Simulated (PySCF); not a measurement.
System: C₅H₈BF₃O (SMILES FC(F)(F)[C@H]1CBOCC1).

```yaml
atoms:
  - { symbol: F, position_ang: [2.3726, 0.0104, -1.1545] }
  - { symbol: C, position_ang: [2.0412, -0.3510, 0.0950] }
  - { symbol: F, position_ang: [2.8312, 0.3562, 0.9173] }
  - { symbol: F, position_ang: [2.4191, -1.6370, 0.2246] }
  - { symbol: C, position_ang: [0.5640, -0.1502, 0.3946] }
  - { symbol: C, position_ang: [0.1778, 1.3295, 0.2874] }
  - { symbol: B, position_ang: [-1.4096, 1.4916, 0.1700] }
  - { symbol: O, position_ang: [-2.2095, 0.4601, -0.0487] }
  - { symbol: C, position_ang: [-1.7571, -0.8707, -0.1845] }
  - { symbol: C, position_ang: [-0.2856, -0.9730, -0.5783] }
  - { symbol: H, position_ang: [0.4063, -0.5095, 1.4177] }
  - { symbol: H, position_ang: [0.6405, 1.7548, -0.6076] }
  - { symbol: H, position_ang: [0.5866, 1.8853, 1.1318] }
  - { symbol: H, position_ang: [-1.9358, 2.5339, 0.2565] }
  - { symbol: H, position_ang: [-2.3849, -1.3463, -0.9453] }
  - { symbol: H, position_ang: [-1.9308, -1.3802, 0.7712] }
  - { symbol: H, position_ang: [-0.1523, -0.5762, -1.5873] }
  - { symbol: H, position_ang: [0.0174, -2.0213, -0.5713] }
```

Geometry: GFN2-xTB.

These are results of PySCF 2.14.0, PBE0/pcSseg-1, SCF density, gas phase, non-relativistic, not measurements.

Question: What can the converged electron density and electron localisation function tell about the bonding?

Answer: B–O (1.32 Å): the density is about 2.3 e/Å³ at the midpoint; the ELF peaks at about 0.90 between the atoms; a polar covalent bond.
C–F (1.35 Å): the density is about 2.3 e/Å³ at the midpoint, with its minimum of 1.9 e/Å³ about 0.5 Å from C; the ELF peaks at about 0.85 between the atoms: a polar covalent bond.
C–O (1.41 Å): the density is about 2 e/Å³ at the midpoint, with its minimum of 1.7 e/Å³ about 0.5 Å from C; the ELF peaks at about 0.90 between the atoms, as expected for a shared but strongly polarised pair.
C–B (1.60 Å): the density is about 1.4 e/Å³ at the midpoint; the ELF peaks at about 1 between the atoms; localised, covalent bonding.

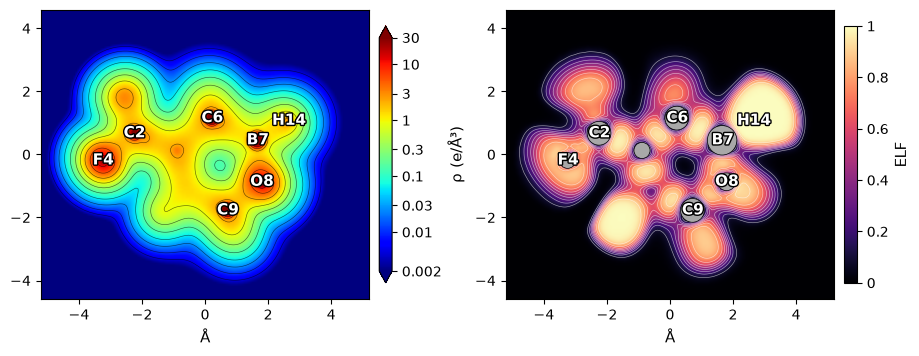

Computed electron density and electron localisation function on the plane of atoms C6, B7 and O8, in this order. Grey discs cover the atomic cores in the ELF map. 

Time and hardware: the PBE0/pcSseg-1 NMR shielding run behind this (18 atoms in its input) took 87 s on one thread of Arm Neoverse N1, with a peak memory of 0.87 GiB. The host was shared with other jobs.
